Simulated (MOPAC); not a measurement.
## Geometry relaxation of SnHBrOF (part 1 of 2)

- system: SnHBrOF, multiplicity 2, SMILES [OH][Sn]([F])[Br]
- method: PM6-D3, ROHF, dispersion D3 (MOPAC 23.2.5)

The geometry comes from this level: PBE0-D4/def2-TZVP.

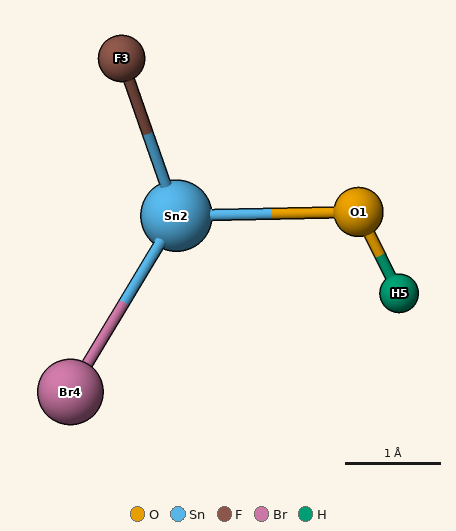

*The starting structure (ball-and-stick view, seen at a tilt; atoms are numbered from 1 in the order of the input). Sticks mark near contacts.*

Key numbers

| quantity | value |
| --- | --- |
| outcome | converged |
| heat of formation | −109.02 kcal/mol |
| basis functions | 22 |
| hardware | 1 thread of Arm Neoverse N1, 16 GiB of memory available, shared host |
| wall time | 5.7 s |
| peak memory | 0.12 GiB |

Remarks

MOPAC's energies along a path are heats of formation.

Input file (calc.py)
```python
from ase.calculators.mopac import MOPAC
from ase.vibrations import Vibrations
from ase.optimize import BFGS
from ase.io import read

atoms = read("mol.xyz")
calc = MOPAC(label="job", method="PM6-D3", task="1SCF GRADIENTS RHF OPEN(1,1) THREADS=1 AUX(PRECISION=6) DOUBLET", charge=0)
atoms.calc = calc
opt = BFGS(atoms, trajectory="opt.traj")
done = opt.run(fmax=0.05, steps=80)
print("converged:", done)
energy = atoms.get_potential_energy()
print("energy / eV: %.6f" % energy)
print("dipole (e A):", atoms.get_dipole_moment().round(4))
print("heat of formation (kcal/mol): %.4f" % (calc.get_final_heat_of_formation() / 0.0433641153))
print("final positions (A):")
for atom in atoms:
    print(f"{atom.symbol:2s} {atom.x:11.6f} {atom.y:11.6f} {atom.z:11.6f}")
vib = Vibrations(atoms, name="vib", delta=0.01)
vib.run()
vib.summary()
```

File mol.xyz
```
5

O      0.362000     1.352900     0.213100
Sn    -0.203100    -0.490300     0.565500
F      1.486700    -1.353400     0.823600
Br    -1.261000    -1.479000    -1.473200
H     -0.334700     1.896100    -0.170300
```

Run as:
```bash
export ASE_MOPAC_COMMAND="mopac PREFIX.mop > /dev/null 2>&1"
python calc.py
```

Output
```
Step          Energy          fmax
BFGS:    0        -4.478454        1.502471
BFGS:    1        -4.524839        0.565125
BFGS:    2        -4.548435        0.478105
BFGS:    3        -4.567782        0.675843
BFGS:    4        -4.589191        0.706985
BFGS:    5        -4.605891        0.505809
BFGS:    6        -4.615679        0.303372
BFGS:    7        -4.620922        0.287173
BFGS:    8        -4.625387        0.269836
BFGS:    9        -4.628013        0.184875
BFGS:   10        -4.629192        0.124629
BFGS:   11        -4.630382        0.182450
BFGS:   12        -4.632226        0.241029
BFGS:   13        -4.635046        0.274213
BFGS:   14        -4.639144        0.330767
BFGS:   15        -4.644959        0.339526
BFGS:   16        -4.652846        0.360161
BFGS:   17        -4.661899        0.409931
BFGS:   18        -4.610185        1.658786
BFGS:   19        -4.668962        0.290880
BFGS:   20        -4.671780        0.212146
BFGS:   21        -4.676496        0.182847
BFGS:   22        -4.677873        0.163472
BFGS:   23        -4.690771        0.311475
BFGS:   24        -4.697834        0.308145
BFGS:   25        -4.703946        0.245766
BFGS:   26        -4.705152        0.122698
BFGS:   27        -4.706828        0.147644
BFGS:   28        -4.707967        0.209639
BFGS:   29        -4.710755        0.298631
BFGS:   30        -4.714612        0.284078
BFGS:   31        -4.720061        0.145824
BFGS:   32        -4.723115        0.167510
BFGS:   33        -4.723664        0.272882
BFGS:   34        -4.725685        0.059819
BFGS:   35        -4.725980        0.054524
BFGS:   36        -4.726215        0.052806
BFGS:   37        -4.726339        0.054024
BFGS:   38        -4.726520        0.060566
BFGS:   39        -4.726751        0.064929
BFGS:   40        -4.727068        0.055186
BFGS:   41        -4.727349        0.039939
converged: True
energy / eV: -4.727349
dipole (e A): [-0.2682  0.3152  0.3977]
heat of formation (kcal/mol): -109.0152
final positions (A):
O    -0.197946    1.278962    0.081477
Sn   -0.328969   -0.526336    0.357987
F     1.554432   -0.993478    0.787452
Br   -1.388766   -1.780490   -1.471397
H     0.411132    1.947646    0.203162
---------------------
  #    meV     cm^-1
---------------------
  0    1.5i     12.1i
  1    0.9i      7.3i
  2    0.0i      0.1i
  3    0.0i      0.1i
  4    0.0i      0.0i
  5    0.3       2.1
  6    9.7      78.2
  7   11.7      94.7
  8   15.8     127.3
  9   22.4     180.3
 10   27.8     224.6
 11   47.0     378.7
 12   71.7     578.3
 13   80.5     649.5
 14  293.3    2365.4
---------------------
Zero-point energy: 0.290 eV
```

Trajectory as extended XYZ (Å, eV, eV/Å), 42 frames, from step=0 to step=41
```
5
Properties=species:S:1:pos:R:3:forces:R:3 step=0 energy=-4.47845
O     0.3620    1.3529    0.2131   -0.6542  -0.0200  -0.0479
Sn   -0.2031   -0.4903    0.5655   -1.0571   0.2757  -0.6233
F     1.4867   -1.3534    0.8236    1.2779  -0.7153   0.3359
Br   -1.2610   -1.4790   -1.4732    0.0442   0.1546   0.3375
H    -0.3347    1.8961   -0.1703    0.3892   0.3050  -0.0022
5
Properties=species:S:1:pos:R:3:forces:R:3 step=1 energy=-4.52484
O     0.3527    1.3526    0.2124   -0.5483  -0.0937  -0.0003
Sn   -0.2182   -0.4864    0.5566   -0.1658  -0.1270  -0.3788
F     1.5050   -1.3636    0.8284    0.4385  -0.2912   0.2056
Br   -1.2604   -1.4768   -1.4684   -0.0064   0.1091   0.2351
H    -0.3291    1.9005   -0.1703    0.2820   0.4027  -0.0615
5
Properties=species:S:1:pos:R:3:forces:R:3 step=2 energy=-4.54843
O     0.3374    1.3503    0.2123   -0.4296  -0.1502   0.0398
Sn   -0.2255   -0.4886    0.5455    0.3536  -0.2753  -0.1666
F     1.5195   -1.3729    0.8344   -0.0415  -0.0438   0.1183
Br   -1.2604   -1.4737   -1.4617   -0.0657   0.0457   0.1026
H    -0.3211    1.9111   -0.1718    0.1832   0.4236  -0.0941
5
Properties=species:S:1:pos:R:3:forces:R:3 step=3 energy=-4.56778
O     0.3157    1.3452    0.2130   -0.3223  -0.1608   0.0582
Sn   -0.2251   -0.4954    0.5328    0.6244  -0.2578   0.0195
F     1.5317   -1.3820    0.8420   -0.2918   0.0944   0.0561
Br   -1.2618   -1.4702   -1.4541   -0.1284  -0.0272  -0.0450
H    -0.3106    1.9287   -0.1750    0.1181   0.3514  -0.0889
5
Properties=species:S:1:pos:R:3:forces:R:3 step=4 energy=-4.58919
O     0.2825    1.3361    0.2148   -0.2279  -0.1096   0.0479
Sn   -0.2148   -0.5070    0.5173    0.6784  -0.0950   0.1749
F     1.5436   -1.3926    0.8528   -0.3538   0.1510   0.0129
Br   -1.2664   -1.4667   -1.4459   -0.1910  -0.1051  -0.1996
H    -0.2950    1.9565   -0.1803    0.0943   0.1587  -0.0361
5
Properties=species:S:1:pos:R:3:forces:R:3 step=5 energy=-4.60589
O     0.2484    1.3266    0.2171   -0.1696  -0.0307   0.0203
Sn   -0.1961   -0.5172    0.5063    0.4541   0.1242   0.1850
F     1.5504   -1.4005    0.8630   -0.1861   0.1007   0.0158
Br   -1.2739   -1.4655   -1.4425   -0.2051  -0.1354  -0.2548
H    -0.2788    1.9830   -0.1852    0.1067  -0.0589   0.0337
5
Properties=species:S:1:pos:R:3:forces:R:3 step=6 energy=-4.61568
O     0.2215    1.3197    0.2189   -0.1199   0.0020   0.0102
Sn   -0.1767   -0.5208    0.5015    0.1221   0.2675   0.0748
F     1.5534   -1.4049    0.8706    0.0540   0.0119   0.0465
Br   -1.2829   -1.4672   -1.4446   -0.1643  -0.1112  -0.1994
H    -0.2654    1.9995   -0.1877    0.1081  -0.1702   0.0679
5
Properties=species:S:1:pos:R:3:forces:R:3 step=7 energy=-4.62092
O     0.2031    1.3155    0.2202   -0.0763  -0.0117   0.0177
Sn   -0.1632   -0.5184    0.4995   -0.0839   0.2726  -0.0332
F     1.5564   -1.4074    0.8762    0.1740  -0.0253   0.0623
Br   -1.2911   -1.4700   -1.4491   -0.1076  -0.0684  -0.1102
H    -0.2553    2.0065   -0.1880    0.0938  -0.1672   0.0633
5
Properties=species:S:1:pos:R:3:forces:R:3 step=8 energy=-4.62539
O     0.1826    1.3105    0.2220   -0.0366  -0.0329   0.0230
Sn   -0.1510   -0.5120    0.4959   -0.1757   0.1711  -0.1126
F     1.5626   -1.4104    0.8831    0.1758  -0.0015   0.0534
Br   -1.3010   -1.4737   -1.4548   -0.0434  -0.0186  -0.0116
H    -0.2433    2.0119   -0.1875    0.0799  -0.1181   0.0477
5
Properties=species:S:1:pos:R:3:forces:R:3 step=9 energy=-4.62801
O     0.1644    1.3054    0.2240   -0.0149  -0.0378   0.0160
Sn   -0.1434   -0.5056    0.4904   -0.1373   0.0245  -0.1214
F     1.5703   -1.4128    0.8898    0.0786   0.0680   0.0231
Br   -1.3096   -1.4766   -1.4588   -0.0027   0.0121   0.0448
H    -0.2318    2.0159   -0.1867    0.0763  -0.0668   0.0374
5
Properties=species:S:1:pos:R:3:forces:R:3 step=10 energy=-4.62919
O     0.1538    1.3019    0.2253   -0.0060  -0.0395   0.0088
Sn   -0.1410   -0.5028    0.4852   -0.0650  -0.0631  -0.0856
F     1.5753   -1.4128    0.8939   -0.0083   0.1211  -0.0028
Br   -1.3142   -1.4777   -1.4598    0.0045   0.0157   0.0477
H    -0.2241    2.0178   -0.1859    0.0747  -0.0342   0.0319
5
Properties=species:S:1:pos:R:3:forces:R:3 step=11 energy=-4.63038
O     0.1437    1.2978    0.2266    0.0018  -0.0456   0.0020
Sn   -0.1401   -0.5018    0.4786    0.0093  -0.1206  -0.0271
F     1.5799   -1.4105    0.8976   -0.0799   0.1619  -0.0263
Br   -1.3182   -1.4783   -1.4596   -0.0025   0.0064   0.0254
H    -0.2154    2.0192   -0.1845    0.0714  -0.0021   0.0260
5
Properties=species:S:1:pos:R:3:forces:R:3 step=12 energy=-4.63223
O     0.1286    1.2906    0.2287    0.0105  -0.0498  -0.0114
Sn   -0.1394   -0.5025    0.4679    0.0788  -0.1619   0.0626
F     1.5855   -1.4034    0.9026   -0.1364   0.1921  -0.0508
Br   -1.3244   -1.4792   -1.4588   -0.0211  -0.0158  -0.0224
H    -0.2005    2.0209   -0.1817    0.0683   0.0354   0.0221
5
Properties=species:S:1:pos:R:3:forces:R:3 step=13 energy=-4.63505
O     0.1067    1.2785    0.2316    0.0186  -0.0346  -0.0393
Sn   -0.1386   -0.5058    0.4526    0.1105  -0.1815   0.1733
F     1.5924   -1.3881    0.9091   -0.1492   0.1953  -0.0697
Br   -1.3343   -1.4811   -1.4582   -0.0486  -0.0495  -0.0909
H    -0.1763    2.0227   -0.1764    0.0688   0.0703   0.0266
5
Properties=species:S:1:pos:R:3:forces:R:3 step=14 energy=-4.63914
O     0.0811    1.2619    0.2347    0.0254   0.0013  -0.0770
Sn   -0.1397   -0.5128    0.4350    0.0748  -0.1684   0.2747
F     1.5989   -1.3609    0.9157   -0.0909   0.1544  -0.0710
Br   -1.3481   -1.4846   -1.4592   -0.0788  -0.0882  -0.1648
H    -0.1423    2.0227   -0.1675    0.0695   0.1009   0.0381
5
Properties=species:S:1:pos:R:3:forces:R:3 step=15 energy=-4.64496
O     0.0573    1.2424    0.2365    0.0256   0.0198  -0.1053
Sn   -0.1455   -0.5246    0.4194   -0.0363  -0.0982   0.3230
F     1.6039   -1.3197    0.9201    0.0446   0.0666  -0.0458
Br   -1.3650   -1.4908   -1.4634   -0.0995  -0.1202  -0.2186
H    -0.1008    2.0189   -0.1539    0.0656   0.1319   0.0467
5
Properties=species:S:1:pos:R:3:forces:R:3 step=16 energy=-4.65285
O     0.0264    1.2159    0.2369    0.0164   0.1393  -0.1698
Sn   -0.1557   -0.5418    0.4044   -0.1919  -0.0416   0.3019
F     1.6117   -1.2600    0.9250    0.1975  -0.0301  -0.0117
Br   -1.3904   -1.5021   -1.4741   -0.0878  -0.1298  -0.2188
H    -0.0420    2.0143   -0.1335    0.0658   0.0623   0.0983
5
Properties=species:S:1:pos:R:3:forces:R:3 step=17 energy=-4.66190
O     0.0156    1.1874    0.2301   -0.0830  -0.1772  -0.0937
Sn   -0.1913   -0.5722    0.4016   -0.2678   0.2546   0.1775
F     1.6146   -1.1584    0.9196    0.3386  -0.1589   0.0368
Br   -1.4204   -1.5213   -1.4953   -0.0507  -0.1174  -0.1614
H     0.0314    1.9909   -0.0973    0.0629   0.1989   0.0408
5
Properties=species:S:1:pos:R:3:forces:R:3 step=18 energy=-4.61019
O    -0.0813    1.1112    0.2254    0.2794   1.5413  -0.5458
Sn   -0.2258   -0.6170    0.3666    0.0933  -0.2215   0.2093
F     1.6483   -0.9865    0.9363   -0.0912  -0.1234  -0.1065
Br   -1.5011   -1.5610   -1.5369    0.0525  -0.0758  -0.0162
H     0.2098    1.9796   -0.0327   -0.3340  -1.1206   0.4592
5
Properties=species:S:1:pos:R:3:forces:R:3 step=19 energy=-4.66896
O     0.0032    1.1829    0.2274   -0.0599  -0.0129  -0.1347
Sn   -0.1901   -0.5694    0.4052   -0.2631   0.0902   0.0853
F     1.6220   -1.1541    0.9227    0.2433  -0.1192   0.0113
Br   -1.4292   -1.5274   -1.5039    0.0207  -0.0632  -0.0437
H     0.0439    1.9944   -0.0927    0.0590   0.1052   0.0818
5
Properties=species:S:1:pos:R:3:forces:R:3 step=20 energy=-4.67178
O    -0.0015    1.1795    0.2243   -0.0690  -0.0122  -0.1344
Sn   -0.1954   -0.5720    0.4068   -0.1836   0.0840   0.0651
F     1.6259   -1.1440    0.9228    0.1556  -0.0984  -0.0107
Br   -1.4338   -1.5313   -1.5081    0.0398  -0.0497  -0.0094
H     0.0547    1.9942   -0.0870    0.0572   0.0762   0.0893
5
Properties=species:S:1:pos:R:3:forces:R:3 step=21 energy=-4.67650
O    -0.0216    1.1688    0.2118   -0.0715   0.0796  -0.1483
Sn   -0.2101   -0.5783    0.4117    0.0550   0.0306  -0.0030
F     1.6387   -1.1158    0.9232   -0.1229  -0.0317  -0.0791
Br   -1.4476   -1.5442   -1.5205    0.1011  -0.0061   0.1023
H     0.0906    1.9957   -0.0675    0.0383  -0.0724   0.1281
5
Properties=species:S:1:pos:R:3:forces:R:3 step=22 energy=-4.67787
O    -0.0238    1.1703    0.2084   -0.0689   0.0590  -0.1360
Sn   -0.2097   -0.5766    0.4131    0.0634   0.0218  -0.0073
F     1.6388   -1.1201    0.9224   -0.1372  -0.0213  -0.0821
Br   -1.4456   -1.5446   -1.5192    0.1016  -0.0051   0.1057
H     0.0901    1.9972   -0.0659    0.0411  -0.0546   0.1198
```
